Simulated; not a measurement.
**ZrB2: density, localisation and related maps**

Input file:

```
crystal:
  lattice:
    - [3.1707138939, 0.0, 0.0]
    - [-1.5853569469, 2.7459187802, 0.0]
    - [0.0, 0.0, 3.5431266551]
  atoms:
    - { symbol: Zr, position: [0.0, 0.0, 0.5] }
    - { symbol: B, position: [0.3333333333, 0.6666666667, 0.0] }
    - { symbol: B, position: [0.6666666667, 0.3333333333, 0.0] }
basis:
  ecutwfc: 420
kpoints:
  mp_grid: { grid: [12, 12, 10] }
  band_path:
    path:
      - [[0.0, 0.0, 0.0], [0.5, 0.0, 0.0], [0.33333333, 0.33333333, 0.0], [0.0, 0.0, 0.0], [0.0, 0.0, 0.5], [0.5, 0.0, 0.5], [0.33333333, 0.33333333, 0.5], [0.0, 0.0, 0.5]]
      - [[0.5, 0.0, 0.5], [0.5, 0.0, 0.0]]
      - [[0.33333333, 0.33333333, 0.5], [0.33333333, 0.33333333, 0.0]]
    npoints: 14
hamiltonian:
  xc: pbe
scf:
  occupations: { method: gaussian, width: 0.1 }
  n_extra_bands: 7
output:
  forces: true
  stress: true
  eigenvalues: true
  populations: true
  dos: { projected: true, de: 0.02, nscf_kmesh: { grid: [15, 15, 12] } }
  bader: true
  write_density: true
  write_potential: true
  elf: true
  volumetric_format: npy
```

Command:

```sh
dft run input.yaml --threads 1 --pin off --max-ram 2560MiB --backend cpu --events-out ev --progress --plain --runs-dir out
```

Below, planes, directions and counts refer to the conventional cell (a = 3.17 Å, b = 3.17 Å, c = 3.54 Å, α = 90.00°, β = 90.00°, γ = 120.00°).

Space group P6/mmm; a generated structure, not necessarily the stable one.

Theory: DFT PBE, scalar-relativistic, plane waves, PAW.

The density is the valence pseudo-density of a PAW calculation; it isn't the true density close to the nuclei.

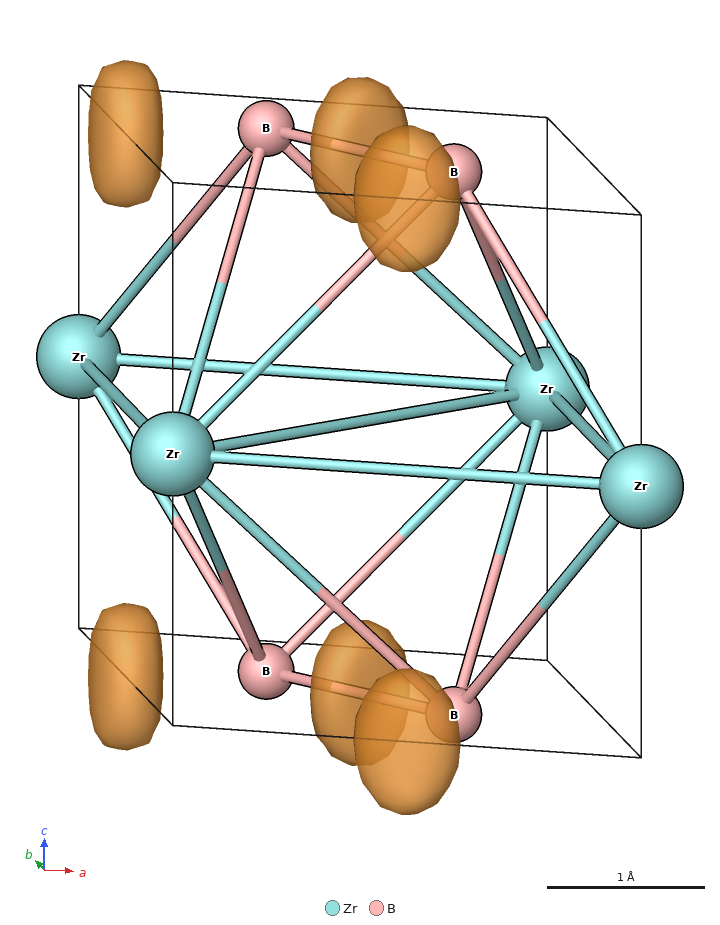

Figure 1. Isosurface of the electron localisation function at 0.8 (orange), seen slightly off an axis. Only the valence region is drawn (cores and ρ < 0.01 e/Å³ removed). Sticks mark near contacts.

> Describe the localisation domains.

The ELF exceeds this value in three regions between bonded B–B atoms, counted in one cell of 3 atoms. Any copies at cell faces, edges or corners count once. Profiles from the grid: B–B (1.83 Å): the ELF peaks at about 0.85 between the atoms. Zr–B (2.55 Å): the ELF peaks at about 0.60 in the valence shell of B, 0.8 Å from its nucleus, and is about 0.15 at the midpoint.

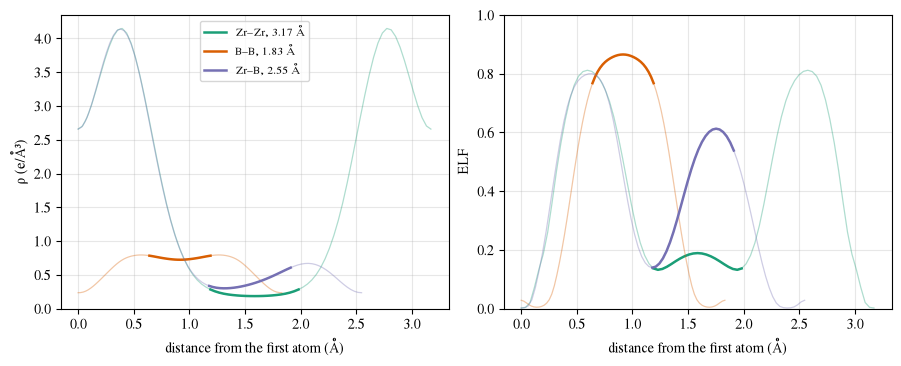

Figure 2. Valence charge density (pseudo) and electron localisation function along straight lines between neighbouring atoms. Thin, pale parts lie inside the atomic spheres.

> Compare the contacts.

Zr–Zr (3.17 Å): the density is about 0.19 e/Å³ at the midpoint; the ELF is about 0.20 at the midpoint; no shared electron pair shows on this line.
B–B (1.83 Å): ρ at the midpoint is about 0.72 e/Å³; the ELF peaks at about 0.85 between the atoms.
Zr–B (2.55 Å): the density is about 0.3 e/Å³ at the midpoint; the ELF peaks at about 0.60 in the valence shell of B, 0.8 Å from its nucleus, and is about 0.15 at the midpoint.

> Metal or insulator at this level of theory?

It is gapless in this calculation (a metal or semimetal).

> How much charge does the calculation move between the atoms?

Electrons move from Zr towards B. Bader charges: Zr +1.56 and B −0.78 e.

Timing: the PBE single point behind this (3 atoms in its input) took 20 s (wall time) on one thread of Arm Neoverse V2, with a peak memory of 0.34 GiB. The host was shared, so the time is rough. The program was a development build.
